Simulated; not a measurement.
## 1T-HfO2 on NbC(111): work function and capacitance

Aim: how a film of 1T-HfO2 changes the work function of NbC(111), and how thick it looks to a field.

Main program and level: unnamed code; plane-wave DFT, PBEsol, built-in PAW, in the first sound run; inputs show where later runs differ.

## 1. Starting point

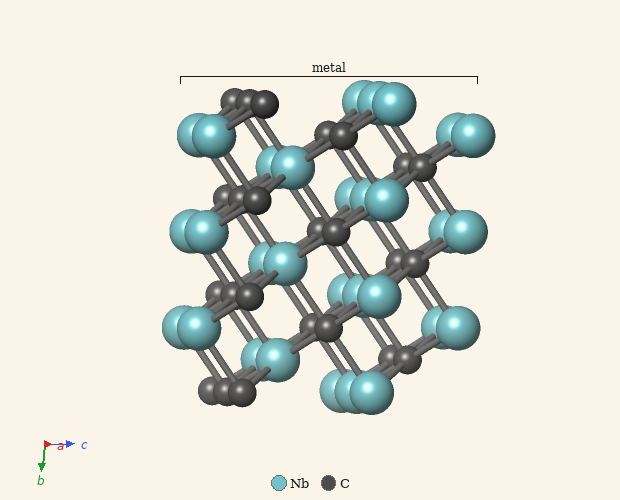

The cell as given, from the side, with the c axis across the page (niobium teal, carbon dark grey). 2×3×1 cells are drawn. Some periodic images of atoms are drawn too.

The cell holds 7 atoms: 4 Nb and 3 C. Its edges and angles: a = 3.240 Å, b = 3.240 Å, c = 25.590 Å, α = 90.0°, β = 90.0°, γ = 120.0°. Vacuum lies along c.

Structure file:

```cif
data_structure
_symmetry_space_group_name_H-M 'P 1'
_symmetry_Int_Tables_number 1
_cell_length_a 3.2400
_cell_length_b 3.2400
_cell_length_c 25.5904
_cell_angle_alpha 90.000
_cell_angle_beta 90.000
_cell_angle_gamma 120.000
_cell_volume 232.65
loop_
_atom_site_label
_atom_site_type_symbol
_atom_site_fract_x
_atom_site_fract_y
_atom_site_fract_z
_atom_site_occupancy
Nb1 Nb 0.66667 0.33333 0.35169 1
C2 C 0.00000 0.00000 0.40113 1
Nb3 Nb 0.33333 0.66667 0.45056 1
C4 C 0.66667 0.33333 0.50000 1
Nb5 Nb 0.00000 0.00000 0.54944 1
C6 C 0.33333 0.66667 0.59887 1
Nb7 Nb 0.66667 0.33333 0.64831 1
```

## 2. The bare metal

The metal alone, strained to the film's lattice, gives the work function from which the change is counted. The dipole correction removes the false field that a one-sided slab makes across the periodic vacuum, so each face gets a flat vacuum level of its own.

input.yaml

```yaml
crystal:
  lattice:
    - [3.24, 0.0, 0.0]
    - [-1.62, 2.8059223083, 0.0]
    - [0.0, 0.0, 25.5904262049]
  atoms:
    - { symbol: Nb, position: [0.66666667, 0.33333333, 0.3516940253] }
    - { symbol: C, position: [0.0, 0.0, 0.4011293502] }
    - { symbol: Nb, position: [0.33333333, 0.66666667, 0.4505646751] }
    - { symbol: C, position: [0.66666667, 0.33333333, 0.5] }
    - { symbol: Nb, position: [0.0, 0.0, 0.5494353249] }
    - { symbol: C, position: [0.33333333, 0.66666667, 0.5988706498] }
    - { symbol: Nb, position: [0.66666667, 0.33333333, 0.6483059747] }
kpoints:
  mp_grid: { grid: [12, 12, 1] }
hamiltonian:
  xc: pbesol
scf:
  occupations: { method: fermi_dirac, width: 0.1 }
  convergence: { dr2_threshold: 1.0e-09 }
efield:
  axis: 3
  dipole_correction: true
  ramp_position: 0.97
  ramp_width: 0.06
relax:
  f_tol: 0.005
  max_steps: 90
  constraints: [{ sites: [0, 1, 2] }]
output:
  write_potential: true
  write_density: true
  volumetric_format: npy
```

The run is started by

```sh
$ dft run input.yaml --threads 8 --pin off --max-ram 12288MiB --backend cpu --events-out ev --progress --plain --runs-dir out
```

Numbers of over 12 decimals in the logs are rounded to 6 here.

Log:

```text
Engine: dft, aarch64-unknown-linux-gnu
Pseudopotentials: kind: paw
Pseudopotential: Nb, paw, valence charge 13, recommended cutoff 420 eV (normal), Nb.paw
Pseudopotential: C, paw, valence charge 4, recommended cutoff 420 eV (normal), C.paw
Functional definition: PBEsol
  exchange = pbesol_x
  correlation = pbesol_c
Crystal: 7 atoms, lattice volume = 232.647 Å³
Basis set: ecut = 420 eV, 4633 PW (Γ), exchange–correlation on 48×48×360 points (8 copies of the dense FFT grid, shifted against one another)
Bands: 39, of which v1, the nominal top of the filled ones, is band 32 counted from 1 (31 counted from 0)
Symmetry: 6 space group operations
k-points: 19 of 144 (time reversal used)
Non-local potential: Nb, projectors of the file, l = 0: 3, l = 1: 2, l = 2: 2, l = 3: 1
Non-local potential: C, projectors of the file, l = 0: 2, l = 1: 2, l = 2: 1
PAW form: soft (Blöchl's): semilocal exchange-correlation on the pseudo side does not see the compensation charge
PAW frozen core: Nb, regenerated for the run's functional, and the local potential with it (the file was generated under x = pbe(κ = 0.804, μ = 0.219515), c = pbe(β = 0.066725))
PAW frozen core: C, regenerated for the run's functional, and the local potential with it (the file was generated under x = pbe(κ = 0.804, μ = 0.219515), c = pbe(β = 0.066725))
PAW one-centre angular grid: Nb, 590 points (default); XC on 64 Gauss nodes
PAW one-centre angular grid: C, 110 points (default); XC on 64 Gauss nodes
Initial density: superposition of atomic densities (neutral atoms: chi_scale 0, normalization atom), corrected by the library's trained network
Initial wavefunctions: pseudopotential atomic-orbital guess
Functional: x = pbesol(κ = 0.804, μ = 0.123457), c = pbesol(β = 0.046)
SCF iter   1: F=—  HF=-18722.900229 eV  |F-HF|=—  |Δ(HF+E_count)|=         —  Δρ=5.33e-3  dr2=1.74e-1  ethr=1.77e-3  p=0.000 e·Å  D=1.17e-13 V/Å  ΔV_dip=-0.00 eV  dr2_dipole=3.48e-8  V_vac-E_F(+/−)=4.77/4.77 eV  ⟨swp⟩=7.1  Hψ=3439  notcnv=0
efield: sawtooth ramp at fractional position 0.9700 (set: `efield.ramp_position`, or a place that a band, a saddle search or an elastic batch's reference lends), width 0.0600; the density the first Hamiltonian is built on has a dipole p = 0.000 e·Å; the dipole correction subtracts the counter field D = 1.17e-13 V/Å, which shifts the + side's vacuum level by -0.00 eV against the − side's; the planar-averaged density in the ramp window peaks in size at 2.3e-5 e/Å³
preconditioner: auto → LDOS  [metal: Δε(μ)=0.044 eV  Ē_g=6.145 eV  σ=0.100 eV  W_gap=0.11  n_scr=16 (ndim 8)  ℏωp=13.8 eV  f_vac=0.539  D(μ)=3.61/eV (n_scr^D=12)  β→1.0]
SCF iter   2: F=—  HF=-18722.891739 eV  |F-HF|=—  |Δ(HF+E_count)|=   8.49e-3  Δρ=4.50e-3  dr2=2.28e-1  ethr=2.71e-4  p=0.000 e·Å  D=3.68e-5 V/Å  ΔV_dip=-0.00 eV  dr2_dipole=6.53e-7  V_vac-E_F(+/−)=4.60/4.60 eV  ⟨swp⟩=2.1  Hψ=1343  notcnv=0
SCF iter   3: F=—  HF=-18722.875073 eV  |F-HF|=—  |Δ(HF+E_count)|=   1.67e-2  Δρ=1.32e-3  dr2=1.26e-2  ethr=2.71e-4  p=0.000 e·Å  D=1.70e-5 V/Å  ΔV_dip=-0.00 eV  dr2_dipole=2.21e-11  V_vac-E_F(+/−)=4.62/4.62 eV  ⟨swp⟩=2.0  Hψ=1164  notcnv=0
SCF iter   4: F=—  HF=-18722.873931 eV  |F-HF|=—  |Δ(HF+E_count)|=   1.14e-3  Δρ=6.41e-4  dr2=1.90e-3  ethr=1.97e-5  p=0.000 e·Å  D=5.19e-6 V/Å  ΔV_dip=-0.00 eV  dr2_dipole=2.04e-8  V_vac-E_F(+/−)=4.58/4.58 eV  ⟨swp⟩=3.2  Hψ=1309  notcnv=0
SCF iter   5: F=—  HF=-18722.873613 eV  |F-HF|=—  |Δ(HF+E_count)|=   3.18e-4  Δρ=1.66e-4  dr2=1.71e-4  ethr=2.97e-6  p=0.000 e·Å  D=1.65e-6 V/Å  ΔV_dip=-0.00 eV  dr2_dipole=6.13e-9  V_vac-E_F(+/−)=4.55/4.55 eV  ⟨swp⟩=2.2  Hψ=1108  notcnv=0
SCF iter   6: F=—  HF=-18722.873619 eV  |F-HF|=—  |Δ(HF+E_count)|=   6.43e-6  Δρ=6.37e-5  dr2=1.66e-5  ethr=2.68e-7  p=0.000 e·Å  D=7.21e-8 V/Å  ΔV_dip=-0.00 eV  dr2_dipole=8.52e-11  V_vac-E_F(+/−)=4.54/4.54 eV  ⟨swp⟩=2.4  Hψ=1105  notcnv=0
SCF iter   7: F=—  HF=-18722.873621 eV  |F-HF|=—  |Δ(HF+E_count)|=   1.45e-6  Δρ=3.59e-5  dr2=7.76e-6  ethr=2.60e-8  p=-0.000 e·Å  D=-2.62e-7 V/Å  ΔV_dip=0.00 eV  dr2_dipole=4.05e-10  V_vac-E_F(+/−)=4.53/4.53 eV  ⟨swp⟩=2.5  Hψ=1274  notcnv=0
SCF iter   8: F=—  HF=-18722.873623 eV  |F-HF|=—  |Δ(HF+E_count)|=   1.94e-6  Δρ=1.50e-5  dr2=6.54e-7  ethr=1.21e-8  p=-0.000 e·Å  D=-2.00e-7 V/Å  ΔV_dip=0.00 eV  dr2_dipole=1.41e-10  V_vac-E_F(+/−)=4.53/4.53 eV  ⟨swp⟩=2.1  Hψ=1076  notcnv=0
SCF iter   9: F=—  HF=-18722.873453 eV  |F-HF|=—  |Δ(HF+E_count)|=   1.70e-4  Δρ=5.44e-6  dr2=8.30e-8  ethr=1.02e-9  p=-0.000 e·Å  D=-2.55e-8 V/Å  ΔV_dip=0.00 eV  dr2_dipole=2.09e-12  V_vac-E_F(+/−)=4.53/4.53 eV  ⟨swp⟩=2.9  Hψ=1262  notcnv=0
SCF iter  10: F=—  HF=-18722.873453 eV  |F-HF|=—  |Δ(HF+E_count)|=   1.58e-7  Δρ=1.85e-6  dr2=7.65e-9  ethr=1.30e-10  p=0.000 e·Å  D=9.58e-9 V/Å  ΔV_dip=-0.00 eV  dr2_dipole=5.11e-16  V_vac-E_F(+/−)=4.52/4.52 eV  ⟨swp⟩=2.9  Hψ=1389  notcnv=0
SCF iter  11: F=-18722.873453 eV  HF=-18722.873453 eV  |F-HF|=3.50e-9  |Δ(HF+E_count)|=   3.61e-8  Δρ=3.37e-7  dr2=2.71e-10  ethr=1.56e-12  p=0.000 e·Å  D=3.31e-9 V/Å  ΔV_dip=-0.00 eV  dr2_dipole=5.87e-13  V_vac-E_F(+/−)=4.52/4.52 eV  ⟨swp⟩=7.1  Hψ=5520  notcnv=0
SCF 1 converged in 11 iterations: F = -18722.873453 eV  dr2 = 2.71e-10
  greatest PAW one-centre occupation: 0.998 electrons in one spin orbital (limit 2), on the Nb atom at site 2 (counted from 0), in its partial waves of l = 0
relax step   1: F+E_penalty+E_count = -18722.87345306 eV  Δ(F+E_penalty+E_count) = +0.000e0 eV  max|allowed force component| = 2.351e0 eV/Å  Δτ_max = 0.0000 Å  (11 SCF iters, accepted)
Initial density: handed on by an earlier stage of this run
Initial wavefunctions: those handed on with the density
iter 1 solved again at ethr=2.90e-3 eV; its pass at ethr=3.10e-3 eV (dr2=1.85e0 eV) is discarded
SCF iter   1: F=—  HF=-18723.154857 eV  |F-HF|=—  |Δ(HF+E_count)|=         —  Δρ=1.27e-2  dr2=1.95e0  ethr=2.90e-3  p=0.000 e·Å  D=5.96e-9 V/Å  ΔV_dip=-0.00 eV  dr2_dipole=2.12e-1  V_vac-E_F(+/−)=4.65/4.65 eV  ⟨swp⟩=1.1  Hψ=2924  notcnv=0
efield: sawtooth ramp at fractional position 0.9700 (set: `efield.ramp_position`, or a place that a band, a saddle search or an elastic batch's reference lends), width 0.0600; the density the first Hamiltonian is built on has a dipole p = 0.000 e·Å; the dipole correction subtracts the counter field D = 5.96e-9 V/Å, which shifts the + side's vacuum level by -0.00 eV against the − side's; the planar-averaged density in the ramp window peaks in size at 1.1e-7 e/Å³
[...]
SCF iter  10: F=—  HF=-18723.111725 eV  |F-HF|=—  |Δ(HF+E_count)|=   4.65e-9  Δρ=6.56e-7  dr2=3.85e-9  ethr=2.97e-11  p=0.005 e·Å  D=4.14e-3 V/Å  ΔV_dip=-0.11 eV  dr2_dipole=3.73e-11  V_vac-E_F(+/−)=4.43/4.53 eV  ⟨swp⟩=2.6  Hψ=1211  notcnv=0
SCF iter  11: F=—  HF=-18723.111725 eV  |F-HF|=—  |Δ(HF+E_count)|=  1.75e-10  Δρ=3.47e-7  dr2=1.59e-9  ethr=1.56e-12  p=0.005 e·Å  D=4.14e-3 V/Å  ΔV_dip=-0.11 eV  dr2_dipole=2.88e-10  V_vac-E_F(+/−)=4.43/4.53 eV  ⟨swp⟩=9.1  Hψ=4777  notcnv=0
SCF iter  12: F=-18723.111725 eV  HF=-18723.111725 eV  |F-HF|=1.20e-10  |Δ(HF+E_count)|=  7.06e-10  Δρ=1.73e-7  dr2=1.60e-10  ethr=1.56e-12  p=0.005 e·Å  D=4.14e-3 V/Å  ΔV_dip=-0.11 eV  dr2_dipole=1.36e-11  V_vac-E_F(+/−)=4.43/4.53 eV  ⟨swp⟩=8.4  Hψ=4213  notcnv=0
SCF 3 converged in 12 iterations: F = -18723.111725 eV  dr2 = 1.60e-10
relax step   3: F+E_penalty+E_count = -18723.11172474 eV  Δ(F+E_penalty+E_count) = -9.496e-2 eV  max|allowed force component| = 3.739e-1 eV/Å  Δτ_max = 0.0592 Å  (12 SCF iters, accepted)
[...]
relax step   4: F+E_penalty+E_count = -18723.11898598 eV  Δ(F+E_penalty+E_count) = -7.261e-3 eV  max|allowed force component| = 5.204e-2 eV/Å  Δτ_max = 0.0306 Å  (10 SCF iters, accepted)
[...]
relax step   5: F+E_penalty+E_count = -18723.11911295 eV  Δ(F+E_penalty+E_count) = -1.270e-4 eV  max|allowed force component| = 1.278e-2 eV/Å  Δτ_max = 0.0071 Å  (8 SCF iters, accepted)
SCF iter   1: F=—  HF=-18723.119332 eV  |F-HF|=—  |Δ(HF+E_count)|=         —  Δρ=2.06e-4  dr2=7.12e-4  ethr=9.55e-6  p=0.006 e·Å  D=4.99e-3 V/Å  ΔV_dip=-0.13 eV  dr2_dipole=2.46e-4  V_vac-E_F(+/−)=4.42/4.55 eV  ⟨swp⟩=1.5  Hψ=1075  notcnv=0
efield: sawtooth ramp at fractional position 0.9700 (set: `efield.ramp_position`, or a place that a band, a saddle search or an elastic batch's reference lends), width 0.0600; the density the first Hamiltonian is built on has a dipole p = 0.006 e·Å; the dipole correction subtracts the counter field D = 4.99e-3 V/Å, which shifts the + side's vacuum level by -0.13 eV against the − side's; the planar-averaged density in the ramp window peaks in size at 9.8e-7 e/Å³
preconditioner: auto → LDOS  [metal: Δε(μ)=0.001 eV  Ē_g=6.195 eV  σ=0.100 eV  W_gap=0.00  n_scr=16 (ndim 8)  ℏωp=13.8 eV  f_vac=0.546  D(μ)=3.97/eV (n_scr^D=14)  β→1.0]
SCF iter   2: F=—  HF=-18723.119319 eV  |F-HF|=—  |Δ(HF+E_count)|=   1.26e-5  Δρ=1.13e-4  dr2=7.71e-5  ethr=1.11e-6  p=0.006 e·Å  D=4.94e-3 V/Å  ΔV_dip=-0.13 eV  dr2_dipole=6.69e-8  V_vac-E_F(+/−)=4.42/4.55 eV  ⟨swp⟩=2.1  Hψ=962  notcnv=0
SCF iter   3: F=—  HF=-18723.119306 eV  |F-HF|=—  |Δ(HF+E_count)|=   1.28e-5  Δρ=6.04e-5  dr2=1.50e-5  ethr=1.20e-7  p=0.006 e·Å  D=4.94e-3 V/Å  ΔV_dip=-0.13 eV  dr2_dipole=7.16e-9  V_vac-E_F(+/−)=4.42/4.55 eV  ⟨swp⟩=3.6  Hψ=1589  notcnv=0
SCF iter   4: F=—  HF=-18723.119311 eV  |F-HF|=—  |Δ(HF+E_count)|=   4.08e-6  Δρ=7.11e-6  dr2=3.43e-7  ethr=2.34e-8  p=0.006 e·Å  D=4.94e-3 V/Å  ΔV_dip=-0.13 eV  dr2_dipole=3.69e-8  V_vac-E_F(+/−)=4.42/4.55 eV  ⟨swp⟩=2.1  Hψ=1043  notcnv=0
SCF iter   5: F=—  HF=-18723.119134 eV  |F-HF|=—  |Δ(HF+E_count)|=   1.76e-4  Δρ=2.81e-6  dr2=2.83e-8  ethr=5.36e-10  p=0.006 e·Å  D=4.95e-3 V/Å  ΔV_dip=-0.13 eV  dr2_dipole=1.12e-10  V_vac-E_F(+/−)=4.42/4.55 eV  ⟨swp⟩=2.1  Hψ=1281  notcnv=0
SCF iter   6: F=—  HF=-18723.119134 eV  |F-HF|=—  |Δ(HF+E_count)|=   2.86e-8  Δρ=1.25e-6  dr2=6.07e-9  ethr=4.42e-11  p=0.006 e·Å  D=4.95e-3 V/Å  ΔV_dip=-0.13 eV  dr2_dipole=8.16e-11  V_vac-E_F(+/−)=4.42/4.55 eV  ⟨swp⟩=2.6  Hψ=1426  notcnv=0
SCF iter   7: F=-18723.119134 eV  HF=-18723.119134 eV  |F-HF|=8.37e-10  |Δ(HF+E_count)|=   7.08e-9  Δρ=4.56e-7  dr2=8.99e-10  ethr=1.56e-12  p=0.006 e·Å  D=4.96e-3 V/Å  ΔV_dip=-0.13 eV  dr2_dipole=7.32e-11  V_vac-E_F(+/−)=4.42/4.55 eV  ⟨swp⟩=7.4  Hψ=5325  notcnv=0
SCF 6 converged in 7 iterations: F = -18723.119134 eV  dr2 = 8.99e-10
relax step   6: F+E_penalty+E_count = -18723.11913433 eV  Δ(F+E_penalty+E_count) = -2.139e-5 eV  max|allowed force component| = 1.431e-3 eV/Å  Δτ_max = 0.0026 Å  (7 SCF iters, accepted)
NSCF: frozen V_eff on 19 k-points
the band table was solved once a step of the walk had ended and its energy, with any forces and stress, was formed, with the checks that follow a solve (3250 applications of the Hamiltonian). They found nothing against the state; the energy, forces and stress were not computed again (output.eigenvalues in the input reference)
WARN: The output density's exchange-correlation potential varies sharply where the density is thin. Do not read a vacuum level from v_tot or v_xc, or from such a field of the output density. On a cell that repeats whose density bears no net charge and no dipole along the vacuum's axis use v_es (v_loc + v_h of the components); under efield.dipole_correction with no amplitude use v_es + v_field, which holds any externa [...]
SCF converged after 7 iterations
Free energy (F): -18723.119134 eV
Harris-Foulkes:  -18723.119134 eV  (|F-HF|=8.37e-10)
Internal energy: -18722.986398 eV  (E = F + TS)
E sigma→0 (E₀):  -18723.052766 eV
Entropy (-TS):   -0.132736 eV (-18.962 meV/atom)
Fermi energy:    3.990604 eV
Dipole field:    D = 0.004968 V/Å  (p = 0.006387 e·Å, saw-weighted, corrected)
Work function:   Φ+ = 4.4180 eV   Φ− = 4.5452 eV
Levels:          The Fermi level and band energies are counted from a zero that moves with the ramp; work functions are not
--- Per-component energies (eV) ---
  E_band       = -1087.591536
  E_kinetic    = 1829.653387
  E_local      = -72812.521842  (includes V_loc(G=0)·N_el)
  E_nonlocal   = 559.387935
  E_hartree    = 35404.300503
  E_xc         = -837.408179
  E_vxc        = -1023.250862  (∫ρ·V_xc dr)
  E_paw        = -12352.723846  (= ΣΔE_a)
  E_vpaw       = -449.461629  (= ΣTr[D̂ρ^β])
  E_aug_tail   = 0.000045  (compensation charges beyond the density's cutoff)
  E_efield     = 0.000016  (sawtooth field / dipole correction)
  E_vefield    = 0.005156  (∫n·V_field dr)
  E_ewald      = 29485.507445
  E_core_change = 0.818137  (= ΣΔE_core)
  E_smearing   = -0.132736  (= −TS)
  E_closure    = -0.000000  (closes the sum)
  Σ components = -18723.119134   (vs F -18723.119134, Δ=0.00e0)
--- Forces (eV/Å), atoms counted from 1 ---
  atom   1  Nb     0.00000000     0.00000000     2.15694061
  atom   2  C     -0.00000000    -0.00000000    -1.42226509
  atom   3  Nb    -0.00000000    -0.00000000    -0.73301599
  atom   4  C     -0.00000000     0.00000000     0.00017532
  atom   5  Nb     0.00000000     0.00000000    -0.00143092
  atom   6  C      0.00000000     0.00000000    -0.00051687
  atom   7  Nb     0.00000000    -0.00000000     0.00014622
  max |Σ_I F_I| component: 3.33e-5 eV/Å
--- Band table (eV; the first three rows and the last of 19) ---
  k-point 0: bands = [... 28 lower, 3.0136, 3.0136, 3.2142, 3.5024, 3.6106, 4.0813, 4.0813, 4.7466, ... 3 higher]
  k-point 1: bands = [... 28 lower, 2.7779, 3.1986, 3.1997, 3.5291, 3.6964, 4.0853, 4.1085, 4.5361, ... 3 higher]
  k-point 2: bands = [... 28 lower, 2.2150, 3.1420, 3.3070, 3.6724, 3.7776, 4.2042, 4.3510, 4.6390, ... 3 higher]
  k-point 18: bands = [... 28 lower, 3.1082, 3.3387, 3.6365, 3.6446, 4.6978, 5.3957, 5.5113, 5.5327, ... 3 higher]
--- Relaxed structure (6 steps of the walk, 6 accepted, 0 SCFs on fresh bases) ---
  F+E_penalty+E_count = -18723.11913433 eV   max|allowed force component| = 1.431e-3 eV/Å
  atoms:
    - { symbol: Nb, position: [0.666667, 0.333333, 0.3516940253] }
    - { symbol: C, position: [5.2112509285377527e-17, 5.286776313154904e-17, 0.401129] }
    - { symbol: Nb, position: [0.333333, 0.666667, 0.450565] }
    - { symbol: C, position: [0.666667, 0.333333, 0.500396] }
    - { symbol: Nb, position: [5.3745364458349904e-17, 5.286776313154904e-17, 0.550553] }
    - { symbol: C, position: [0.333333, 0.666667, 0.601715] }
    - { symbol: Nb, position: [0.666667, 0.333333, 0.643091] }
```

Run time: 24 s. Hardware: 8 threads of Arm Neoverse N1, shared host; peak memory 0.78 GiB.

Relaxation path:

| step | energy less that of the first step (eV) | largest force component (eV/Å) |
| --- | --- | --- |
| 1 | 0.0000 | 2.3513 |
| 2 | -0.1433 | 1.7157 |
| 3 | -0.2383 | 0.3739 |
| 4 | -0.2455 | 0.0520 |
| 5 | -0.2457 | 0.0128 |
| 6 | -0.2457 | 0.0014 |

The run keeps the 6 symmetry operations that it works with, so distortions that break them were not tested.

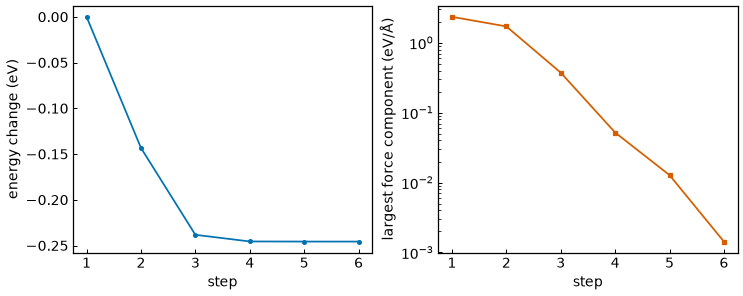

Energy and largest force along the relaxation.

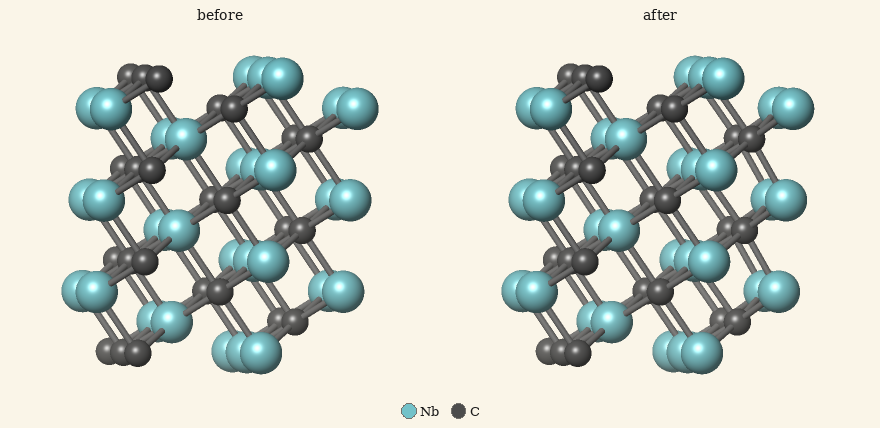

Before and after, at one scale.

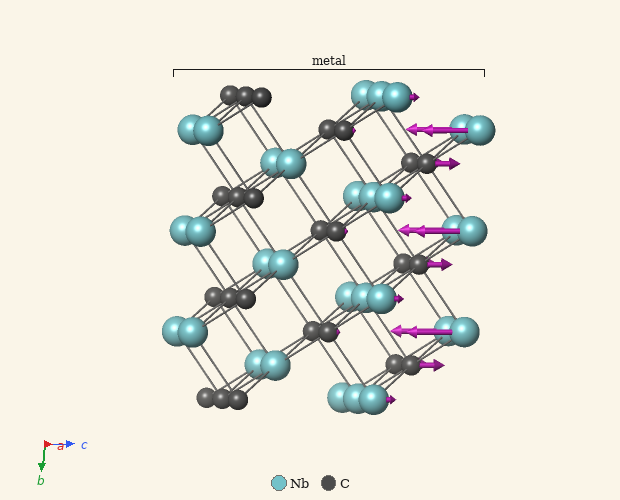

Displacements in the relaxation, exaggerated; the longest in the cell stands for 0.13 Å. 2×3×1 cells are drawn. Some periodic images of atoms are drawn too.

The atoms that moved most (Å):

| atom | dx | dy | dz | length |
| --- | --- | --- | --- | --- |
| Nb7 | 0.000 | 0.000 | -0.133 | 0.133 |
| C6 | 0.000 | 0.000 | 0.073 | 0.073 |
| Nb5 | 0.000 | 0.000 | 0.029 | 0.029 |
| C4 | 0.000 | 0.000 | 0.010 | 0.010 |

This step gave:

```
energy at zero smearing        : -18723.0528 eV
work function, upper face      : 4.418 eV
work function, lower face      : 4.545 eV
dipole along the normal        : 0.006387 e·Å
step between the vacuum levels : -0.1271 eV
```

Running mean over 2.53 and then 5.419 Å of the planar mean; the ramp of the sawtooth is left out. Electron's electrostatic potential energy less the Fermi level against z:

| z (Å) | electron's electrostatic potential energy less the Fermi level (eV) |
| --- | --- |
| 3 | 4.53 |
| 4 | 4.47 |
| 5 | 3.88 |
| 6 | 1.96 |
| 7 | -0.810 |
| 8 | -3.81 |
| 9 | -6.82 |
| 10 | -9.60 |
| 11 | -11.3 |
| 12 | -11.8 |
| 13 | -12.1 |
| 14 | -12.0 |
| 15 | -11.0 |
| 16 | -8.60 |
| 17 | -5.68 |
| 18 | -2.54 |
| 19 | 0.557 |
| 20 | 3.03 |
| 21 | 4.20 |
| 22 | 4.40 |

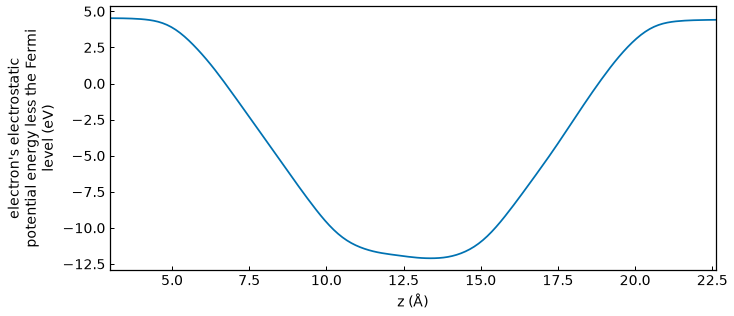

Electron's electrostatic potential energy less the Fermi level against z.

The relaxation took 6 steps and lowered the energy by 0.25 eV; the largest force on the free atoms ends at 0.0014 eV/Å.

The work function of the upper face is 4.42 eV.

[end of part 1 of 7]

[Logs are printed without paths, hosts, clocks, repeated set-up lines and the standing remarks that a program may print on its own settings, such as how far it seeks lower states.]

[Hosts, paths, dates, database ids (printed as entryN), source tags and the programs' standing remarks are cut or masked in the printed files.]

[Maps of the electrostatic potential energy from the program leave out the sawtooth potential of an applied field or a dipole correction, so their vacuum need not be flat; planar profiles and work functions include it.]
